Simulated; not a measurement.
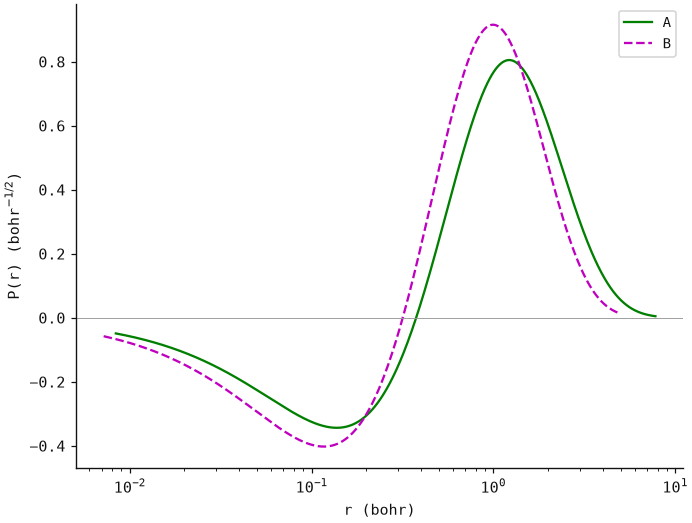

Two nuclei with the same 6 electrons, [He] 2s2 2p2 (high spin), were computed: C; N⁺. Method: scalar-relativistic Kohn-Sham, BLYP, spin-polarised, spherical densities, finite nucleus; computed with the in-house radial solver.

The plot shows P(r) = r R(r) of the 2s down orbital in both runs (large components where relativistic).

> Assign A and B.

A is C (⟨r⟩ = 1.62 bohr, eigenvalue −11.9 eV); B is N⁺ (⟨r⟩ = 1.27 bohr, eigenvalue −30.1 eV). The larger nuclear charge pulls the orbital in.

Timing: of two timed runs behind this, the shorter took 0.24 s of wall time and the longer 0.26 s, on one thread (processor not recorded).
